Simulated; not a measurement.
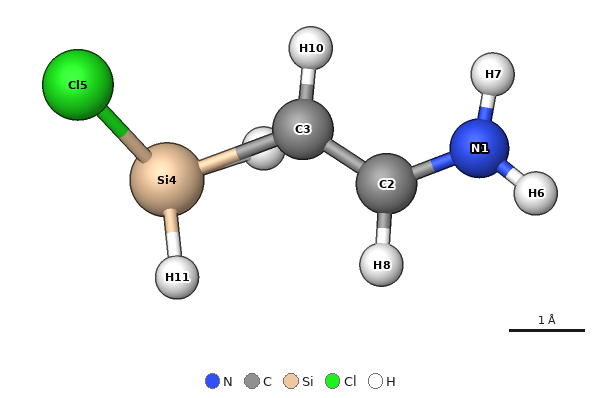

**Figure 1.** The input geometry (ball-and-stick view, seen on its broad side; atoms are numbered from 1 in the order of the input).

# Molecular dynamics, with input and output: C₂H₆ClNSi (part 1 of 3)

C₂H₆ClNSi, computed with RKS B3LYP-D4/def2-SVP.

It belongs to a series of runs on one base structure; here: dynamics from the highest image of the converged band. Figures and captions count atoms from 1; the log counts them from 0 in places.

Input file:
```yaml
crystal:
  periodic: [false, false, false]
  atoms:
    - { symbol: "N", position_ang: [-1.741097, -0.978133, 0.673954] }
    - { symbol: C, position_ang: [-0.649225, -0.637113, -0.050537] }
    - { symbol: C, position_ang: [0.292707, 0.311496, 0.281654] }
    - { symbol: Si, position_ang: [1.964203, 0.762851, -0.705867] }
    - { symbol: Cl, position_ang: [1.915271, 2.88418, -0.728409] }
    - { symbol: H, position_ang: [-2.412913, -1.647449, 0.323733] }
    - { symbol: H, position_ang: [-1.978282, -0.47621, 1.52122] }
    - { symbol: H, position_ang: [-0.529429, -1.22323, -0.970121] }
    - { symbol: H, position_ang: [1.542958, -0.209102, 0.531684] }
    - { symbol: H, position_ang: [0.125338, 0.894689, 1.198845] }
    - { symbol: H, position_ang: [1.535869, 0.261121, -2.055556] }
basis:
  gaussian: { orbitals: def2-SVP }
hamiltonian:
  xc: b3lyp
  dispersion: d4
md:
  timestep: 0.5
  n_steps: 200
  ensemble: nve
  temperature: 100.0
  initial_velocities: maxwell_boltzmann
  seed: 11822
```

Hardware: 2 threads of Arm Neoverse V1, 24 GiB of memory available, shared host.

Command:
```bash
dft run input.yaml --threads 2 --pin off --max-ram 3072MiB --backend cpu --events-out ev --progress --plain --runs-dir out
```

The program's output:
```
Engine: dft, aarch64-unknown-linux-gnu
Functional definition: B3LYP
  parameter a0 = 0.2
  parameter ax = 0.72
  parameter ac = 0.81
  exchange = (1 - a0 - ax)*slater_x + ax*b88_x + a0*exact_x
  correlation = (1 - ac)*vwn_rpa_c + ac*lyp_c
1175 factors; integrals over basis functions are off by at most 2.7e-4 eV
mean field evaluation 1: about -24043.0071 eV, gradient 6.0e1 eV
mean field evaluation 2: about -24020.9145 eV, gradient 1.0e2 eV
mean field evaluation 4: about -24051.4830 eV, gradient 1.3e1 eV
mean field evaluation 8: about -24052.0255 eV, gradient 5.5e-1 eV
mean field evaluation 16: about -24052.0263 eV, gradient 2.0e-5 eV
mean field -24052.02631113 eV, -883.8956638850 hartree, gradient 2.1e-5 eV, S^2 0.000000; 0 other end points of the search recorded, 0 dependent functions left out
the calculation of the forces begins
reference -24052.02657008 eV, -883.8956734012 hartree; 28, 28 occupied and 80, 80 virtual orbitals, 1175 factors
md step     0: t =     0.00 fs  T =   100.0 K  F+E_penalty+E_count = -24052.41393032 eV  E_kin = 0.116334 eV  conserved = -24052.29759632 eV  (29 SCF iters)
these checks for a lower state are left out or cut short: starts, cluster_reference, orbital_swaps, neighbouring_geometries, increment
1175 factors; integrals over basis functions are off by at most 2.7e-4 eV
mean field -24052.02047561 eV, -883.8954494337 hartree, gradient 1.5e-5 eV, S^2 0.000000; 0 other end points of the search recorded, 0 dependent functions left out
the calculation of the forces begins
reference -24052.02073471 eV, -883.8954589552 hartree; 28, 28 occupied and 80, 80 virtual orbitals, 1175 factors
md step     1: t =     0.50 fs  T =    95.1 K  F+E_penalty+E_count = -24052.40801478 eV  E_kin = 0.110599 eV  conserved = -24052.29741581 eV  (32 SCF iters)
[... from here on the SCF iterations and repeated set-up lines of each step are left out, up to the last step ...]
md step     2: t =     1.00 fs  T =    82.4 K  F+E_penalty+E_count = -24052.39291825 eV  E_kin = 0.095889 eV  conserved = -24052.29702961 eV  (32 SCF iters)
md step     3: t =     1.50 fs  T =    67.0 K  F+E_penalty+E_count = -24052.37454932 eV  E_kin = 0.077941 eV  conserved = -24052.29660797 eV  (26 SCF iters)
md step     4: t =     2.00 fs  T =    54.2 K  F+E_penalty+E_count = -24052.35942784 eV  E_kin = 0.063107 eV  conserved = -24052.29632093 eV  (27 SCF iters)
md step     5: t =     2.50 fs  T =    47.9 K  F+E_penalty+E_count = -24052.35202662 eV  E_kin = 0.055756 eV  conserved = -24052.29627057 eV  (26 SCF iters)
md step     6: t =     3.00 fs  T =    48.7 K  F+E_penalty+E_count = -24052.35315796 eV  E_kin = 0.056703 eV  conserved = -24052.29645497 eV  (26 SCF iters)
md step     7: t =     3.50 fs  T =    54.3 K  F+E_penalty+E_count = -24052.35997602 eV  E_kin = 0.063196 eV  conserved = -24052.29678015 eV  (26 SCF iters)
md step     8: t =     4.00 fs  T =    60.4 K  F+E_penalty+E_count = -24052.36742643 eV  E_kin = 0.070319 eV  conserved = -24052.29710727 eV  (27 SCF iters)
md step     9: t =     4.50 fs  T =    62.9 K  F+E_penalty+E_count = -24052.37043480 eV  E_kin = 0.073133 eV  conserved = -24052.29730187 eV  (33 SCF iters)
md step    10: t =     5.00 fs  T =    59.1 K  F+E_penalty+E_count = -24052.36603625 eV  E_kin = 0.068762 eV  conserved = -24052.29727439 eV  (33 SCF iters)
md step    11: t =     5.50 fs  T =    49.6 K  F+E_penalty+E_count = -24052.35476868 eV  E_kin = 0.057752 eV  conserved = -24052.29701628 eV  (26 SCF iters)
md step    12: t =     6.00 fs  T =    37.9 K  F+E_penalty+E_count = -24052.34074193 eV  E_kin = 0.044114 eV  conserved = -24052.29662819 eV  (27 SCF iters)
md step    13: t =     6.50 fs  T =    29.0 K  F+E_penalty+E_count = -24052.33000788 eV  E_kin = 0.033707 eV  conserved = -24052.29630059 eV  (26 SCF iters)
md step    14: t =     7.00 fs  T =    27.0 K  F+E_penalty+E_count = -24052.32761545 eV  E_kin = 0.031398 eV  conserved = -24052.29621714 eV  (26 SCF iters)
md step    15: t =     7.50 fs  T =    33.0 K  F+E_penalty+E_count = -24052.33484042 eV  E_kin = 0.038411 eV  conserved = -24052.29642983 eV  (27 SCF iters)
md step    16: t =     8.00 fs  T =    44.4 K  F+E_penalty+E_count = -24052.34841819 eV  E_kin = 0.051602 eV  conserved = -24052.29681632 eV  (26 SCF iters)
md step    17: t =     8.50 fs  T =    56.1 K  F+E_penalty+E_count = -24052.36238637 eV  E_kin = 0.065222 eV  conserved = -24052.29716425 eV  (27 SCF iters)
md step    18: t =     9.00 fs  T =    63.6 K  F+E_penalty+E_count = -24052.37130495 eV  E_kin = 0.073998 eV  conserved = -24052.29730671 eV  (31 SCF iters)
md step    19: t =     9.50 fs  T =    65.0 K  F+E_penalty+E_count = -24052.37286321 eV  E_kin = 0.075665 eV  conserved = -24052.29719835 eV  (32 SCF iters)
md step    20: t =    10.00 fs  T =    61.7 K  F+E_penalty+E_count = -24052.36863594 eV  E_kin = 0.071721 eV  conserved = -24052.29691536 eV  (29 SCF iters)
md step    21: t =    10.50 fs  T =    57.0 K  F+E_penalty+E_count = -24052.36294940 eV  E_kin = 0.066348 eV  conserved = -24052.29660157 eV  (27 SCF iters)
md step    22: t =    11.00 fs  T =    55.2 K  F+E_penalty+E_count = -24052.36066876 eV  E_kin = 0.064273 eV  conserved = -24052.29639613 eV  (27 SCF iters)
md step    23: t =    11.50 fs  T =    59.0 K  F+E_penalty+E_count = -24052.36503118 eV  E_kin = 0.068658 eV  conserved = -24052.29637278 eV  (27 SCF iters)
md step    24: t =    12.00 fs  T =    68.7 K  F+E_penalty+E_count = -24052.37647062 eV  E_kin = 0.079952 eV  conserved = -24052.29651909 eV  (27 SCF iters)
md step    25: t =    12.50 fs  T =    82.5 K  F+E_penalty+E_count = -24052.39277221 eV  E_kin = 0.096011 eV  conserved = -24052.29676167 eV  (32 SCF iters)
md step    26: t =    13.00 fs  T =    97.3 K  F+E_penalty+E_count = -24052.41020858 eV  E_kin = 0.113202 eV  conserved = -24052.29700681 eV  (31 SCF iters)
md step    27: t =    13.50 fs  T =   109.9 K  F+E_penalty+E_count = -24052.42503450 eV  E_kin = 0.127865 eV  conserved = -24052.29716920 eV  (32 SCF iters)
md step    28: t =    14.00 fs  T =   118.4 K  F+E_penalty+E_count = -24052.43486808 eV  E_kin = 0.137682 eV  conserved = -24052.29718625 eV  (31 SCF iters)
md step    29: t =    14.50 fs  T =   122.6 K  F+E_penalty+E_count = -24052.43966391 eV  E_kin = 0.142622 eV  conserved = -24052.29704228 eV  (32 SCF iters)
md step    30: t =    15.00 fs  T =   124.7 K  F+E_penalty+E_count = -24052.44188514 eV  E_kin = 0.145084 eV  conserved = -24052.29680140 eV  (32 SCF iters)
md step    31: t =    15.50 fs  T =   127.9 K  F+E_penalty+E_count = -24052.44542931 eV  E_kin = 0.148823 eV  conserved = -24052.29660679 eV  (31 SCF iters)
md step    32: t =    16.00 fs  T =   134.8 K  F+E_penalty+E_count = -24052.45341352 eV  E_kin = 0.156811 eV  conserved = -24052.29660250 eV  (33 SCF iters)
md step    33: t =    16.50 fs  T =   145.4 K  F+E_penalty+E_count = -24052.46600497 eV  E_kin = 0.169182 eV  conserved = -24052.29682289 eV  (33 SCF iters)
md step    34: t =    17.00 fs  T =   157.1 K  F+E_penalty+E_count = -24052.47994158 eV  E_kin = 0.182796 eV  conserved = -24052.29714601 eV  (33 SCF iters)
md step    35: t =    17.50 fs  T =   165.9 K  F+E_penalty+E_count = -24052.49037030 eV  E_kin = 0.192997 eV  conserved = -24052.29737376 eV  (33 SCF iters)
md step    36: t =    18.00 fs  T =   168.9 K  F+E_penalty+E_count = -24052.49383377 eV  E_kin = 0.196468 eV  conserved = -24052.29736535 eV  (33 SCF iters)
md step    37: t =    18.50 fs  T =   166.2 K  F+E_penalty+E_count = -24052.49042986 eV  E_kin = 0.193310 eV  conserved = -24052.29711941 eV  (33 SCF iters)
md step    38: t =    19.00 fs  T =   160.8 K  F+E_penalty+E_count = -24052.48388203 eV  E_kin = 0.187118 eV  conserved = -24052.29676359 eV  (33 SCF iters)
md step    39: t =    19.50 fs  T =   157.4 K  F+E_penalty+E_count = -24052.47962078 eV  E_kin = 0.183141 eV  conserved = -24052.29647941 eV  (30 SCF iters)
md step    40: t =    20.00 fs  T =   159.5 K  F+E_penalty+E_count = -24052.48201067 eV  E_kin = 0.185605 eV  conserved = -24052.29640544 eV  (32 SCF iters)
md step    41: t =    20.50 fs  T =   168.2 K  F+E_penalty+E_count = -24052.49220813 eV  E_kin = 0.195639 eV  conserved = -24052.29656925 eV  (32 SCF iters)
md step    42: t =    21.00 fs  T =   181.2 K  F+E_penalty+E_count = -24052.50770067 eV  E_kin = 0.210815 eV  conserved = -24052.29688520 eV  (32 SCF iters)
md step    43: t =    21.50 fs  T =   194.6 K  F+E_penalty+E_count = -24052.52357841 eV  E_kin = 0.226364 eV  conserved = -24052.29721416 eV  (32 SCF iters)
md step    44: t =    22.00 fs  T =   203.9 K  F+E_penalty+E_count = -24052.53467605 eV  E_kin = 0.237243 eV  conserved = -24052.29743330 eV  (32 SCF iters)
md step    45: t =    22.50 fs  T =   206.4 K  F+E_penalty+E_count = -24052.53753528 eV  E_kin = 0.240065 eV  conserved = -24052.29747077 eV  (32 SCF iters, 3 dispersion substeps)
md step    46: t =    23.00 fs  T =   201.4 K  F+E_penalty+E_count = -24052.53159617 eV  E_kin = 0.234288 eV  conserved = -24052.29730859 eV  (32 SCF iters, 3 dispersion substeps)
md step    47: t =    23.50 fs  T =   191.3 K  F+E_penalty+E_count = -24052.51949069 eV  E_kin = 0.222507 eV  conserved = -24052.29698360 eV  (32 SCF iters, 3 dispersion substeps)
md step    48: t =    24.00 fs  T =   180.4 K  F+E_penalty+E_count = -24052.50641038 eV  E_kin = 0.209813 eV  conserved = -24052.29659700 eV  (33 SCF iters, 3 dispersion substeps)
md step    49: t =    24.50 fs  T =   173.8 K  F+E_penalty+E_count = -24052.49844411 eV  E_kin = 0.202137 eV  conserved = -24052.29630728 eV  (29 SCF iters, 3 dispersion substeps)
md step    50: t =    25.00 fs  T =   175.2 K  F+E_penalty+E_count = -24052.50008715 eV  E_kin = 0.203819 eV  conserved = -24052.29626767 eV  (29 SCF iters, 3 dispersion substeps)
md step    51: t =    25.50 fs  T =   185.2 K  F+E_penalty+E_count = -24052.51191802 eV  E_kin = 0.215393 eV  conserved = -24052.29652546 eV  (28 SCF iters, 3 dispersion substeps)
md step    52: t =    26.00 fs  T =   200.3 K  F+E_penalty+E_count = -24052.52993494 eV  E_kin = 0.232968 eV  conserved = -24052.29696692 eV  (33 SCF iters, 3 dispersion substeps)
md step    53: t =    26.50 fs  T =   214.8 K  F+E_penalty+E_count = -24052.54731665 eV  E_kin = 0.249942 eV  conserved = -24052.29737448 eV  (33 SCF iters, 3 dispersion substeps)
md step    54: t =    27.00 fs  T =   223.7 K  F+E_penalty+E_count = -24052.55774279 eV  E_kin = 0.260187 eV  conserved = -24052.29755571 eV  (33 SCF iters, 3 dispersion substeps)
md step    55: t =    27.50 fs  T =   224.3 K  F+E_penalty+E_count = -24052.55835725 eV  E_kin = 0.260912 eV  conserved = -24052.29744489 eV  (33 SCF iters, 3 dispersion substeps)
md step    56: t =    28.00 fs  T =   218.1 K  F+E_penalty+E_count = -24052.55082252 eV  E_kin = 0.253702 eV  conserved = -24052.29712093 eV  (33 SCF iters, 3 dispersion substeps)
md step    57: t =    28.50 fs  T =   209.2 K  F+E_penalty+E_count = -24052.54014199 eV  E_kin = 0.243391 eV  conserved = -24052.29675147 eV  (33 SCF iters, 3 dispersion substeps)
md step    58: t =    29.00 fs  T =   202.5 K  F+E_penalty+E_count = -24052.53208767 eV  E_kin = 0.235588 eV  conserved = -24052.29650006 eV  (29 SCF iters, 3 dispersion substeps)
md step    59: t =    29.50 fs  T =   201.3 K  F+E_penalty+E_count = -24052.53065430 eV  E_kin = 0.234205 eV  conserved = -24052.29644891 eV  (28 SCF iters, 3 dispersion substeps)
md step    60: t =    30.00 fs  T =   206.4 K  F+E_penalty+E_count = -24052.53673646 eV  E_kin = 0.240157 eV  conserved = -24052.29657911 eV  (28 SCF iters, 3 dispersion substeps)
md step    61: t =    30.50 fs  T =   216.2 K  F+E_penalty+E_count = -24052.54834534 eV  E_kin = 0.251532 eV  conserved = -24052.29681304 eV  (33 SCF iters, 3 dispersion substeps)
md step    62: t =    31.00 fs  T =   227.6 K  F+E_penalty+E_count = -24052.56179241 eV  E_kin = 0.264728 eV  conserved = -24052.29706448 eV  (34 SCF iters, 3 dispersion substeps)
md step    63: t =    31.50 fs  T =   237.1 K  F+E_penalty+E_count = -24052.57308451 eV  E_kin = 0.275825 eV  conserved = -24052.29725923 eV  (34 SCF iters, 3 dispersion substeps)
md step    64: t =    32.00 fs  T =   242.3 K  F+E_penalty+E_count = -24052.57916663 eV  E_kin = 0.281834 eV  conserved = -24052.29733237 eV  (34 SCF iters, 3 dispersion substeps)
md step    65: t =    32.50 fs  T =   242.2 K  F+E_penalty+E_count = -24052.57896276 eV  E_kin = 0.281722 eV  conserved = -24052.29724097 eV  (34 SCF iters, 3 dispersion substeps)
md step    66: t =    33.00 fs  T =   238.1 K  F+E_penalty+E_count = -24052.57399504 eV  E_kin = 0.276995 eV  conserved = -24052.29700019 eV  (33 SCF iters, 3 dispersion substeps)
md step    67: t =    33.50 fs  T =   233.2 K  F+E_penalty+E_count = -24052.56805451 eV  E_kin = 0.271343 eV  conserved = -24052.29671181 eV  (34 SCF iters, 3 dispersion substeps)
md step    68: t =    34.00 fs  T =   231.3 K  F+E_penalty+E_count = -24052.56557235 eV  E_kin = 0.269038 eV  conserved = -24052.29653473 eV  (28 SCF iters, 3 dispersion substeps)
md step    69: t =    34.50 fs  T =   234.4 K  F+E_penalty+E_count = -24052.56922023 eV  E_kin = 0.272636 eV  conserved = -24052.29658394 eV  (28 SCF iters, 3 dispersion substeps)
md step    70: t =    35.00 fs  T =   241.9 K  F+E_penalty+E_count = -24052.57821289 eV  E_kin = 0.281374 eV  conserved = -24052.29683931 eV  (34 SCF iters, 3 dispersion substeps)
md step    71: t =    35.50 fs  T =   250.6 K  F+E_penalty+E_count = -24052.58865157 eV  E_kin = 0.291507 eV  conserved = -24052.29714432 eV  (34 SCF iters, 3 dispersion substeps)
md step    72: t =    36.00 fs  T =   256.7 K  F+E_penalty+E_count = -24052.59589581 eV  E_kin = 0.298589 eV  conserved = -24052.29730651 eV  (33 SCF iters, 3 dispersion substeps)
md step    73: t =    36.50 fs  T =   258.1 K  F+E_penalty+E_count = -24052.59747249 eV  E_kin = 0.300252 eV  conserved = -24052.29722046 eV  (34 SCF iters, 3 dispersion substeps)
md step    74: t =    37.00 fs  T =   255.9 K  F+E_penalty+E_count = -24052.59467954 eV  E_kin = 0.297749 eV  conserved = -24052.29693023 eV  (33 SCF iters, 3 dispersion substeps)
md step    75: t =    37.50 fs  T =   253.9 K  F+E_penalty+E_count = -24052.59192560 eV  E_kin = 0.295326 eV  conserved = -24052.29659949 eV  (34 SCF iters, 3 dispersion substeps)
md step    76: t =    38.00 fs  T =   256.0 K  F+E_penalty+E_count = -24052.59425051 eV  E_kin = 0.297841 eV  conserved = -24052.29640997 eV  (28 SCF iters, 3 dispersion substeps)
md step    77: t =    38.50 fs  T =   264.9 K  F+E_penalty+E_count = -24052.60456549 eV  E_kin = 0.308114 eV  conserved = -24052.29645100 eV  (30 SCF iters, 3 dispersion substeps)
md step    78: t =    39.00 fs  T =   279.9 K  F+E_penalty+E_count = -24052.62226327 eV  E_kin = 0.325584 eV  conserved = -24052.29667895 eV  (28 SCF iters, 3 dispersion substeps)
md step    79: t =    39.50 fs  T =   298.2 K  F+E_penalty+E_count = -24052.64382860 eV  E_kin = 0.346862 eV  conserved = -24052.29696642 eV  (33 SCF iters, 3 dispersion substeps)
md step    80: t =    40.00 fs  T =   316.0 K  F+E_penalty+E_count = -24052.66475791 eV  E_kin = 0.367572 eV  conserved = -24052.29718619 eV  (33 SCF iters, 3 dispersion substeps)
md step    81: t =    40.50 fs  T =   330.3 K  F+E_penalty+E_count = -24052.68154848 eV  E_kin = 0.384285 eV  conserved = -24052.29726334 eV  (33 SCF iters, 3 dispersion substeps)
md step    82: t =    41.00 fs  T =   340.2 K  F+E_penalty+E_count = -24052.69292604 eV  E_kin = 0.395744 eV  conserved = -24052.29718233 eV  (33 SCF iters, 3 dispersion substeps)
md step    83: t =    41.50 fs  T =   346.6 K  F+E_penalty+E_count = -24052.70013478 eV  E_kin = 0.403159 eV  conserved = -24052.29697576 eV  (32 SCF iters, 3 dispersion substeps)
md step    84: t =    42.00 fs  T =   352.2 K  F+E_penalty+E_count = -24052.70641874 eV  E_kin = 0.409700 eV  conserved = -24052.29671827 eV  (32 SCF iters, 3 dispersion substeps)
md step    85: t =    42.50 fs  T =   360.4 K  F+E_penalty+E_count = -24052.71581556 eV  E_kin = 0.419299 eV  conserved = -24052.29651700 eV  (32 SCF iters, 3 dispersion substeps)
md step    86: t =    43.00 fs  T =   373.9 K  F+E_penalty+E_count = -24052.73146361 eV  E_kin = 0.434986 eV  conserved = -24052.29647724 eV  (32 SCF iters, 3 dispersion substeps)
md step    87: t =    43.50 fs  T =   393.1 K  F+E_penalty+E_count = -24052.75397987 eV  E_kin = 0.457335 eV  conserved = -24052.29664535 eV  (32 SCF iters, 3 dispersion substeps)
md step    88: t =    44.00 fs  T =   415.9 K  F+E_penalty+E_count = -24052.78079195 eV  E_kin = 0.483831 eV  conserved = -24052.29696133 eV  (31 SCF iters, 3 dispersion substeps)
```

Time and hardware: the B3LYP-D4/def2-SVP dynamics run behind this (11 atoms in its input) took 9.5 min of wall time on 2 threads of Arm Neoverse V1. The machine was shared, so the time is rough. The program was a development build.
